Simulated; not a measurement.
# Scatterers in a linear Tl chain, part 5 of 6

Wanted: T(E), conductance and thermopower of the chain with each of a few defects.

DFT PBE, plane waves, PAW; relaxation of a chain's period (the session's first sound run).

So far, conductance of the junction (G₀): step 5 (transmission, 14 atoms, spin none, defect HH set into the chain) 0.723; step 8 (transmission, 12 atoms, spin none, defect two Tl replaced by S, 2 periods apart) 0.363.

**10. Relaxation of the scattering region, 13 atoms, spin collinear, defect O set into the chain**

This step: DFT PBE, plane waves, PAW; relaxation of a junction in a chain, ends held.

System of this step: linear Tl chain, O set into the chain. The cell holds 13 atoms: 12 Tl and 1 O. Cell: a = 7.500 Å, b = 7.500 Å, c = 37.635 Å, α = 90.0°, β = 90.0°, γ = 90.0°. Regions: held atoms, 7 atoms (7 Tl); free atoms, 6 atoms (5 Tl and 1 O). Vacuum lies along a and b. The structure's axis is c.

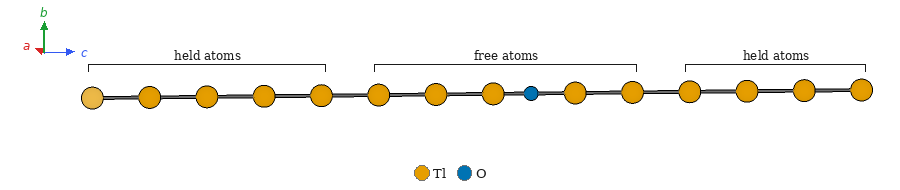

The cell of this step (thallium orange, oxygen blue). Some periodic images of atoms are drawn too.

6 atoms at the defect are free to relax, while 7 stay where the perfect chain has them, so that the ends still repeat as a lead.

input.yaml reads:

```yaml
crystal:
  lattice:
    - [7.5, 0.0, 0.0]
    - [0.0, 7.5, 0.0]
    - [0.0, 0.0, 37.63481719]
  atoms:
    - { symbol: Tl, position: [0.5, 0.5, 0.0] }
    - { symbol: Tl, position: [0.5, 0.5, 0.080428222] }
    - { symbol: Tl, position: [0.5, 0.5, 0.160856444] }
    - { symbol: Tl, position: [0.5, 0.5, 0.241284666] }
    - { symbol: Tl, position: [0.5, 0.5, 0.321712888] }
    - { symbol: Tl, position: [0.5, 0.5, 0.40214111] }
    - { symbol: Tl, position: [0.5, 0.5, 0.482569332] }
    - { symbol: Tl, position: [0.5, 0.5, 0.59785889] }
    - { symbol: Tl, position: [0.5, 0.5, 0.678287112] }
    - { symbol: Tl, position: [0.5, 0.5, 0.758715334] }
    - { symbol: Tl, position: [0.5, 0.5, 0.839143556] }
    - { symbol: Tl, position: [0.5, 0.5, 0.919571778] }
    - { symbol: O, position: [0.5, 0.5, 0.535831182], spin: 0.3 }
magnetization:
  spin_polarized: true
kpoints:
  mp_grid: { grid: [1, 1, 2] }
scf:
  occupations: { method: fermi_dirac, width: 0.05 }
hamiltonian:
  xc: pbe
relax:
  constraints: [{ sites: [0, 1, 2, 3, 9, 10, 11] }]
  f_tol: 0.03
  max_steps: 40
```

Started as:

```
dft run input.yaml --threads 4 --pin off --max-ram 8192MiB --backend cpu --events-out ev --progress --plain --runs-dir out
```

Numbers of over 12 decimals in the logs are rounded to 6 here.

Output:

```text
[...]
Crystal: 13 atoms, lattice volume = 2116.958 Å³
Basis set: ecut = 420 eV, 41469 PW (Γ), exchange–correlation on 108×108×512 points (8 copies of the dense FFT grid, shifted against one another)
Bands: 98, of which v1, the nominal top of the filled ones, is band 81 counted from 1 (80 counted from 0)
Symmetry: 8 space group operations
[...]
k-points: 2
[...]
Starting moments: Σ|m| = 0.3 μB on 1 of 13 sites
[...]
SCF iter   1: F=—  HF=-137888.755106 eV  |F-HF|=—  |Δ(HF+E_count)|=         —  Δρ=1.35e-2 (↑1.02e-2 ↓1.35e-2)  dr2=2.01e1  dr2_m=6.16e-2  M=0.006 μB ∫|m|=0.064 μB  β_m=0.30  ethr=3.10e-3  ⟨swp⟩=5.0  Hψ=1252  notcnv=0
[...]
SCF iter  36: F=-137883.931855 eV  HF=-137883.931856 eV  |F-HF|=1.03e-6  |Δ(HF+E_count)|=   4.78e-7  Δρ=2.33e-6 (↑2.33e-6 ↓1.63e-6)  dr2=1.35e-6  dr2_m=3.01e-8  M=1.960 μB ∫|m|=5.041 μB  ethr=3.34e-9  ⟨swp⟩=3.0  Hψ=1060  notcnv=0
at 8 of the mixer's solves, the last at iteration 25, it left a direction of its history that read negative out of its fit and stepped the other way along it
SCF 1 converged in 36 iterations: F = -137883.931855 eV  dr2 = 1.35e-6
[...]
relax step   1: F+E_penalty+E_count = -137883.93185509 eV  Δ(F+E_penalty+E_count) = +0.000e0 eV  max|allowed force component| = 1.967e0 eV/Å  Δτ_max = 0.0000 Å  (36 SCF iters, dr2 threshold 2.25e-5 eV, accepted)
[...]
Starting moments: Σ|m| = 0.3 μB on 1 of 13 sites; this step starts from the density that it was given
[...]
SCF iter   9: F=-137884.209762 eV  HF=-137884.209768 eV  |F-HF|=5.84e-6  |Δ(HF+E_count)|=   1.15e-6  Δρ=4.91e-6 (↑4.54e-6 ↓4.91e-6)  dr2=8.32e-6  dr2_m=2.40e-7  M=2.200 μB ∫|m|=5.157 μB  ethr=7.59e-9  ⟨swp⟩=1.2  Hψ=1106  notcnv=0
SCF 2 converged in 9 iterations: F = -137884.209762 eV  dr2 = 8.32e-6
[...]
relax step   2: F+E_penalty+E_count = -137884.20976191 eV  Δ(F+E_penalty+E_count) = -2.779e-1 eV  max|allowed force component| = 5.729e-1 eV/Å  Δτ_max = 0.1296 Å  (9 SCF iters, dr2 threshold 1.00e-4 eV, accepted)
[...]
SCF iter   1: F=—  HF=-137884.282790 eV  |F-HF|=—  |Δ(HF+E_count)|=         —  Δρ=7.89e-4 (↑7.89e-4 ↓6.46e-4)  dr2=2.05e-1  dr2_m=1.56e-3  M=2.091 μB ∫|m|=5.140 μB  β_m=0.30  ethr=1.28e-4  ⟨swp⟩=1.0  Hψ=1470  notcnv=0  defer=4
[...]
spin=Collinear: Resta preconditioning applied to the charge; magnetization (m = ρ↑ − ρ↓) channel mixes plain (no charge-response kernel on spin).
SCF iter   2: F=—  HF=-137884.590044 eV  |F-HF|=—  |Δ(HF+E_count)|=   3.07e-1  Δρ=2.47e-3 (↑2.47e-3 ↓1.32e-3)  dr2=2.19e1  dr2_m=1.43e-2  M=1.552 μB ∫|m|=3.745 μB  β_m=0.06  ethr=1.26e-4  ⟨swp⟩=4.0  Hψ=744  notcnv=0  defer=5  recentre
[...]
SCF iter  14: F=-137884.266740 eV  HF=-137884.266740 eV  |F-HF|=6.32e-7  |Δ(HF+E_count)|=   1.93e-7  Δρ=2.29e-6 (↑2.05e-6 ↓2.29e-6)  dr2=8.55e-7  dr2_m=9.03e-9  M=2.149 μB ∫|m|=5.237 μB  ethr=4.19e-9  ⟨swp⟩=1.0  Hψ=1127  notcnv=0
SCF 3 converged in 14 iterations: F = -137884.266740 eV  dr2 = 8.55e-7
relax step   3: F+E_penalty+E_count = -137884.26673983 eV  Δ(F+E_penalty+E_count) = -5.698e-2 eV  max|allowed force component| = 9.974e-2 eV/Å  Δτ_max = 0.2000 Å  (14 SCF iters, dr2 threshold 2.05e-5 eV, accepted)
SCF iter   1: F=—  HF=-137884.267985 eV  |F-HF|=—  |Δ(HF+E_count)|=         —  Δρ=1.12e-4 (↑1.09e-4 ↓1.12e-4)  dr2=2.69e-3  dr2_m=2.82e-5  M=2.146 μB ∫|m|=5.226 μB  β_m=0.30  ethr=1.25e-5  ⟨swp⟩=3.0  Hψ=872  notcnv=0  defer=8
[...]
SCF iter  21: F=-137884.267237 eV  HF=-137884.267237 eV  |F-HF|=4.25e-9  |Δ(HF+E_count)|=   4.71e-9  Δρ=1.37e-7 (↑1.37e-7 ↓1.35e-7)  dr2=5.52e-9  dr2_m=2.36e-10  M=2.152 μB ∫|m|=5.227 μB  ethr=1.54e-12  ⟨swp⟩=1.0  Hψ=1130  notcnv=0
SCF 4 converged in 21 iterations: F = -137884.267237 eV  dr2 = 5.52e-9
relax step   4: F+E_penalty+E_count = -137884.26723725 eV  Δ(F+E_penalty+E_count) = -4.974e-4 eV  max|allowed force component| = 8.495e-3 eV/Å  Δτ_max = 0.0150 Å  (21 SCF iters, accepted)
SCF converged after 21 iterations
Magnetization: 2.1516 μB (82.0758 up, 79.9242 down)
Absolute magnetization: 5.2851 μB (∫|ρ↑−ρ↓|, with the PAW one-centre terms)
[...]
Per-site moments (μB) at R_I (Å): [(-0.121106, 1.248597), (-0.121446, 1.248597), (-0.042093, 1.248597), (0.079788, 1.191441), (0.146234, 1.191441), (0.127813, 1.208989), (0.00607265, 0.866435), (0.00627398, 0.866121), (0.138235, 1.212990), (0.155155, 1.212990), (0.087473, 1.248597), (-0.043036, 1.248597), (0.027958, 0.866121)]
Free energy (F): -137884.267237 eV
[...]
Internal energy: -137884.142494 eV  (E = F + TS)
E sigma→0 (E₀):  -137884.204866 eV
Entropy (-TS):   -0.124743 eV (-9.596 meV/atom)
Fermi energy:    -0.684940 eV
[...]
--- Forces (eV/Å), atoms counted from 1 ---
  atom   1  Tl     0.00000000     0.00000000     0.02301336
  atom   2  Tl     0.00000000     0.00000000    -0.04148548
  atom   3  Tl    -0.00000000     0.00000000     0.04009393
  atom   4  Tl    -0.00000000     0.00000000    -0.25125260
  atom   5  Tl    -0.00000000     0.00000000    -0.00205129
  atom   6  Tl    -0.00000000     0.00000000    -0.00547348
  atom   7  Tl     0.00000000     0.00000000     0.00849461
  atom   8  Tl    -0.00000000     0.00000000     0.00112558
  atom   9  Tl     0.00000000     0.00000000     0.00574856
  atom  10  Tl     0.00000000     0.00000000     0.38059989
  atom  11  Tl     0.00000000     0.00000000    -0.17800134
  atom  12  Tl     0.00000000     0.00000000     0.01287332
  atom  13  O      0.00000000     0.00000000     0.00633420
  max |Σ_I F_I| component: 1.93e-5 eV/Å
--- Relaxed structure (4 steps of the walk, 4 accepted, 0 SCFs on fresh bases) ---
  F+E_penalty+E_count = -137884.26723725 eV   max|allowed force component| = 8.495e-3 eV/Å
  atoms:
    - { symbol: Tl, position: [0.5, 0.5, 0.0] }
    - { symbol: Tl, position: [0.5, 0.5, 0.080428222] }
    - { symbol: Tl, position: [0.5, 0.5, 0.160856444] }
    - { symbol: Tl, position: [0.5, 0.5, 0.241284666] }
    - { symbol: Tl, position: [0.5, 0.5, 0.318031] }
    - { symbol: Tl, position: [0.5, 0.5, 0.395908] }
    - { symbol: Tl, position: [0.5, 0.5, 0.482696] }
    - { symbol: Tl, position: [0.5, 0.5, 0.594299] }
    - { symbol: Tl, position: [0.5, 0.5, 0.680581] }
    - { symbol: Tl, position: [0.5, 0.5, 0.758715334] }
    - { symbol: Tl, position: [0.5, 0.5, 0.839143556] }
    - { symbol: Tl, position: [0.5, 0.5, 0.919572] }
    - { symbol: O, position: [0.5, 0.5, 0.538508] }
```

The job ended after 2.6 min (4 threads of Intel Xeon Platinum 8259CL at 2.50GHz (Skylake/Cascade Lake), shared host; peak memory 3.8 GiB).

Step by step:

```
step  energy less that of the first step (eV)  largest force component (eV/Å)
   1                                   0.0000                          1.9671
   2                                  -0.2779                          0.5729
   3                                  -0.3349                          0.0997
   4                                  -0.3354                          0.0085
```

The run keeps the 8 symmetry operations that it works with, so distortions that break them were not tested.

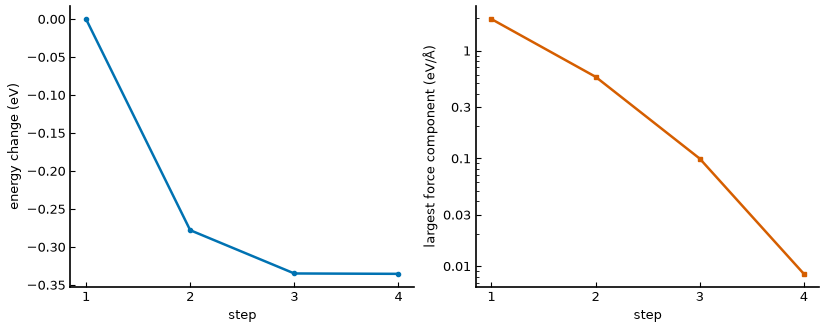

Energy and largest force along the relaxation.

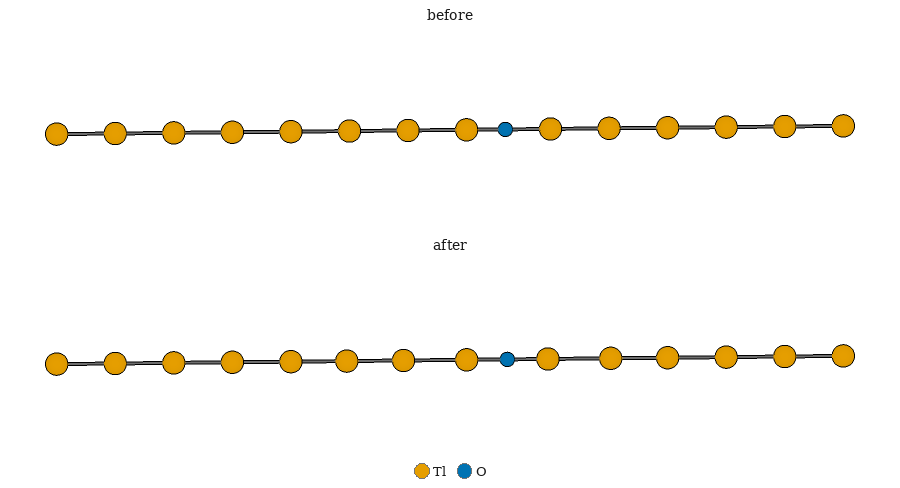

The structure before and after the relaxation, drawn at the same scale.

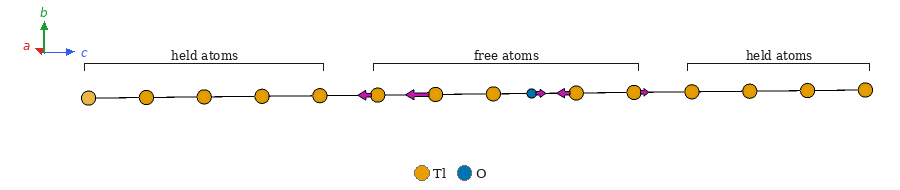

Displacements in the relaxation, exaggerated; the longest in the cell stands for 0.23 Å. Some periodic images of atoms are drawn too.

The atoms that moved most (Å):

| atom | dx | dy | dz | length |
| --- | --- | --- | --- | --- |
| Tl6 | 0.000 | 0.000 | -0.235 | 0.235 |
| Tl5 | 0.000 | 0.000 | -0.139 | 0.139 |
| Tl8 | 0.000 | 0.000 | -0.134 | 0.134 |
| O13 | 0.000 | 0.000 | 0.101 | 0.101 |
| Tl9 | 0.000 | 0.000 | 0.086 | 0.086 |

Numbers from this step:

```
energy at zero smearing : -137884.2049 eV
total moment            : 2.152 μB
absolute moment         : 5.285 μB
```

Site moment by atom:

```
atom  site moment (μB)
 Tl1            -0.121
 Tl2            -0.121
 Tl3            -0.042
 Tl4             0.080
 Tl5             0.146
 Tl6             0.128
 Tl7             0.006
 Tl8             0.006
 Tl9             0.138
Tl10             0.155
Tl11             0.087
Tl12            -0.043
 O13             0.028
```

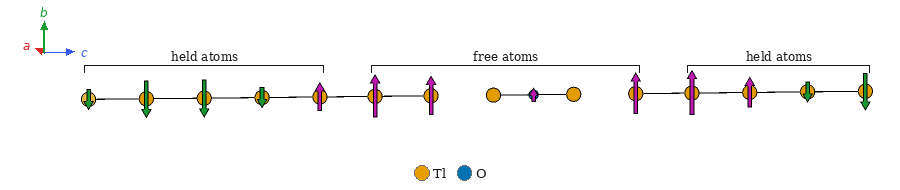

Site moment as arrows, the longest 0.155 μB. Up and down stand for the sign. Arrows give size and sign along the axis of quantisation, drawn up and down the page. Each arrow also spans its atom, so small moments look longer than they are. The two directions have two colours. Some periodic images of atoms are drawn too.

The largest force component on a free atom ends at 0.008 eV/Å, under the limit of 0.03. O ends nearest to Tl at 2.10 Å and Tl at 2.10 Å.

**11. Transmission between the leads, 13 atoms, spin collinear, defect O set into the chain**

This step: DFT PBE, plane waves, PAW; transmission of a junction in a chain.

The transmission is computed for this geometry, now with spin, unlike the transmission run before, since moments are present or seeded here.

input.yaml reads:

```yaml
crystal:
  lattice:
    - [7.5, 0.0, 0.0]
    - [0.0, 7.5, 0.0]
    - [0.0, 0.0, 37.63481719]
  atoms:
    - { symbol: Tl, position: [0.5, 0.5, 0.0] }
    - { symbol: Tl, position: [0.5, 0.5, 0.080428222] }
    - { symbol: Tl, position: [0.5, 0.5, 0.160856444] }
    - { symbol: Tl, position: [0.5, 0.5, 0.241284666] }
    - { symbol: Tl, position: [0.5, 0.5, 0.3180312182], spin: 0.44 }
    - { symbol: Tl, position: [0.5, 0.5, 0.3959081175], spin: 0.38 }
    - { symbol: Tl, position: [0.5, 0.5, 0.4826962122] }
    - { symbol: Tl, position: [0.5, 0.5, 0.5942986355] }
    - { symbol: Tl, position: [0.5, 0.5, 0.6805807265], spin: 0.41 }
    - { symbol: Tl, position: [0.5, 0.5, 0.758715334] }
    - { symbol: Tl, position: [0.5, 0.5, 0.839143556] }
    - { symbol: Tl, position: [0.5, 0.5, 0.919571778] }
    - { symbol: O, position: [0.5, 0.5, 0.538507555], spin: 0.08 }
magnetization:
  spin_polarized: true
kpoints:
  mp_grid: { grid: [1, 1, 4] }
scf:
  occupations: { method: fermi_dirac, width: 0.05 }
hamiltonian:
  xc: pbe
output:
  transmission:
    e_range: [-2, 2]
    de: 0.035
    kmesh: [1, 1]
    reduced_basis: true
    leads: [[11, 0]]
  dos: { projected: true, e_range: [-4, 3] }
  write_potential: true
  write_density: true
  volumetric_format: npy
```

Output:

```text
[...]
Crystal: 13 atoms, lattice volume = 2116.958 Å³
Basis set: ecut = 420 eV, 41469 PW (Γ)
Bands: 98, of which v1, the nominal top of the filled ones, is band 81 counted from 1 (80 counted from 0)
Symmetry: 8 space group operations
[...]
k-points: 3 of 4 (time reversal used)
[...]
Starting moments: Σ|m| = 1.31 μB on 4 of 13 sites
[...]
SCF iter   1: F=—  HF=-137889.025084 eV  |F-HF|=—  |Δ(HF+E_count)|=         —  Δρ=1.26e-2 (↑1.19e-2 ↓1.26e-2)  dr2=2.12e1  dr2_m=1.96e-1  M=0.358 μB ∫|m|=0.516 μB  β_m=0.30  ethr=3.10e-3  ⟨swp⟩=5.0  Hψ=1848  notcnv=0
[...]
SCF iter  15: F=—  HF=-137884.273957 eV  |F-HF|=—  |Δ(HF+E_count)|=   1.65e-2  Δρ=5.46e-4 (↑5.46e-4 ↓4.00e-4)  dr2=4.14e-1  dr2_m=1.06e-3  M=2.421 μB ∫|m|=5.204 μB  β_m=0.30  ethr=1.54e-6  ⟨swp⟩=2.5  Hψ=1168  notcnv=0  defer=9
[...]
spin-set hold released at iteration 15 (site moments' squared step at or under half its running peak, from the soft ceiling on): the magnetisation degrees of freedom join the quasi-Newton model from the next iteration; the mixer history was flushed
SCF iter  16: F=—  HF=-137884.264672 eV  |F-HF|=—  |Δ(HF+E_count)|=   9.28e-3  Δρ=3.51e-4 (↑3.51e-4 ↓3.24e-4)  dr2=1.92e-1  dr2_m=5.14e-4  M=2.377 μB ∫|m|=5.201 μB  β_m=0.62  ethr=1.54e-6  ⟨swp⟩=2.2  Hψ=713  notcnv=0  defer=9
[...]
SCF iter  27: F=-137884.258126 eV  HF=-137884.258126 eV  |F-HF|=3.75e-9  |Δ(HF+E_count)|=   2.53e-9  Δρ=1.48e-7 (↑1.45e-7 ↓1.48e-7)  dr2=4.61e-9  dr2_m=1.52e-10  M=2.194 μB ∫|m|=5.238 μB  ethr=2.21e-11  ⟨swp⟩=3.5  Hψ=1221  notcnv=0
SCF 1 converged in 27 iterations: F = -137884.258126 eV  dr2 = 4.61e-9
[...]
transmission: 94 of 564 steps passed
transmission: 141 of 564 steps passed
[...]
transmission: 564 of 564 steps passed
[...]
SCF converged after 27 iterations
Magnetization: 2.1941 μB (82.0970 up, 79.9030 down)
Absolute magnetization: 5.2966 μB (∫|ρ↑−ρ↓|, with the PAW one-centre terms)
[...]
Per-site moments (μB) at R_I (Å): [(-0.120460, 1.248597), (-0.120898, 1.248597), (-0.040920, 1.248597), (0.081052, 1.191441), (0.147216, 1.191441), (0.128876, 1.208989), (0.00580484, 0.866435), (0.0060496, 0.866121), (0.139337, 1.212990), (0.156203, 1.212990), (0.088818, 1.248597), (-0.041671, 1.248597), (0.022627, 0.866121)]
Free energy (F): -137884.258126 eV
[...]
Internal energy: -137884.128080 eV  (E = F + TS)
E sigma→0 (E₀):  -137884.193103 eV
Entropy (-TS):   -0.130046 eV (-10.004 meV/atom)
Fermi energy:    -0.686826 eV
[...]
--- Band table (eV; the first three rows and the last of 6) ---
  k-point 0 ↑: bands = [... 77 lower, -0.9433, -0.9433, -0.9130, -0.9130, -0.7602, -0.5588, -0.5588, -0.4237, ... 13 higher]
  k-point 1 ↑: bands = [... 77 lower, -0.9460, -0.9460, -0.9237, -0.9092, -0.9092, -0.5696, -0.5696, -0.4052, ... 13 higher]
  k-point 2 ↑: bands = [... 77 lower, -1.0957, -0.9483, -0.9483, -0.9058, -0.9058, -0.5788, -0.5788, -0.3873, ... 13 higher]
  k-point 2 ↓: bands = [... 77 lower, -0.9092, -0.9092, -0.8301, -0.6135, -0.6135, -0.4247, -0.4247, -0.2209, ... 13 higher]
--- Transmission ---
  basis      : 497 plane waves across, 47 finite elements along
  points     : 1, standing for a mesh of 1 x 1
[...]
filled         : 69.2 meV under the level at which it is neutral
    channels       : 1.000000e0 up, 3.000000e0 down
[...]
junction   : crystal 0 to crystal 0, 1.51 to 36.12 Å
    transmission   : 2.703617e-1 up, 2.472560e-1 down
    error estimate : 3.174933e-5 up, 3.433695e-5 down from the reduction of the transverse basis, at the most 8.877978e-3 at 1.920000 eV
    conductance    : 3.6373e13 S/m² at 300 K (3.6453e13 on every other energy)
[...]
resistance     : 2.2350e-2 Ω µm² beyond half of each lead's own
```

Run time: 2.7 min. Hardware: 4 threads; peak memory 4 GiB.

This step gave:

- energy at zero smearing: -137884.1931 eV
- total moment: 2.194 μB
- absolute moment: 5.297 μB
- transmission at the energy nearest the Fermi level, spin up: 0.2704
- transmission at the energy nearest the Fermi level, spin down: 0.2473
- channels at the energy nearest the Fermi level, spin up: 1
- channels at the energy nearest the Fermi level, spin down: 3
- step of the lead's Hamiltonian: 198.9 meV
- conductance of the junction: 0.2641 G₀

The transmission by energy, zero at the Fermi level:

```
energy (eV)  spin up  spin down
    -2.0000        0          0
    -1.7550        0          0
    -1.5100        0          0
    -1.2650        0     0.0155
    -0.9850    0.604     0.0509
    -0.9500    0.657     0.0555
    -0.7400    0.514     0.0858
    -0.4950    0.378      0.130
    -0.2500    0.305      0.186
    -0.0050    0.270      0.247
     0.1000    0.587      0.276
     0.2400    0.363      0.416
     0.3800    0.324      0.794
     0.4850    0.333      0.638
     0.7650    0.460      0.563
     1.0100    0.620      0.684
     1.2550    0.802      0.863
     1.5000     1.16       1.02
     1.6400     1.29       1.08
     1.7450     1.21       1.10
     1.7800     1.16       1.11
     1.9200     1.39       1.06
```

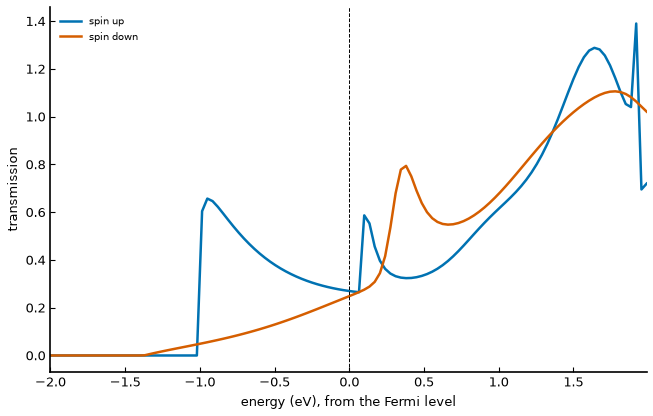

Transmission, plotted against energy.

Open channels of the lead against energy, zero at the Fermi level:

| energy (eV) | spin up | spin down |
| --- | --- | --- |
| -1.510 | 0 | 0 |
| -0.985 | 1 | 1 |
| -0.495 | 1 | 1 |
| -0.005 | 1 | 3 |
| 0.485 | 3 | 3 |
| 1.010 | 3 | 3 |
| 1.500 | 3 | 3 |

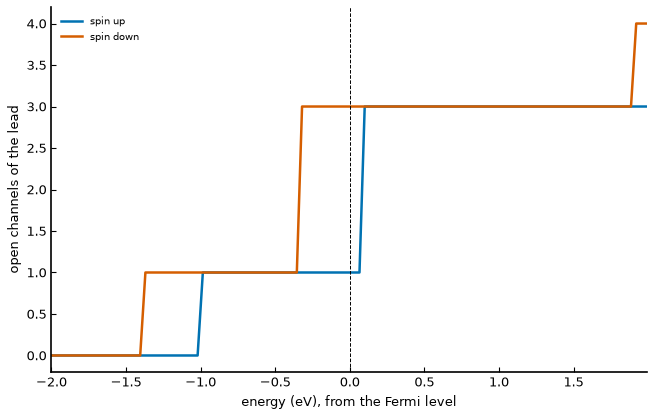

Open channels of the lead against energy.

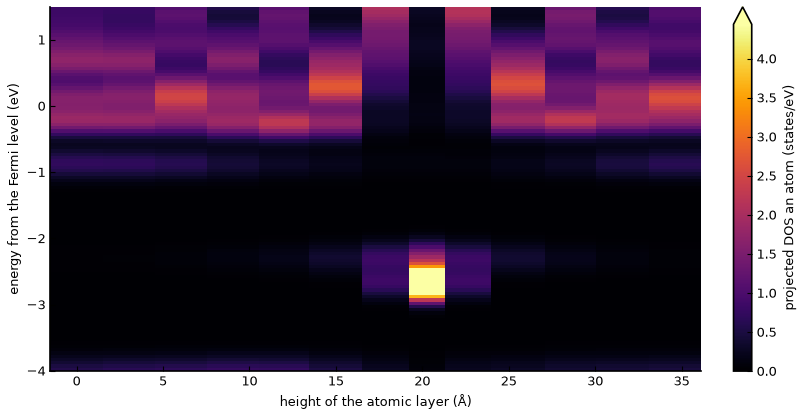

Projected DOS an atom over height of the atomic layer and energy from the Fermi level. Layers: Tl Tl Tl Tl Tl Tl Tl O Tl Tl Tl Tl Tl (hydrogen named only where alone); broadened by a Gaussian of 0.15 eV, since few k-points sample the long cell.

The conductance is 0.264 G₀, with 1 spin-up and 3 spin-down channels open in the lead. The lead's Hamiltonian steps by 198.9 meV, which the program calls too much for a lead. The largest term of the program's error estimate is 46 %.

(Part 5 of 6 ends here.)

[Logs are printed without paths, hosts, clocks, repeated set-up lines and the standing remarks that a program may print on its own settings, such as how far it seeks lower states.]

[Hosts, paths, dates, database ids (printed as entryN), source tags and the programs' standing remarks are cut or masked in the printed files.]
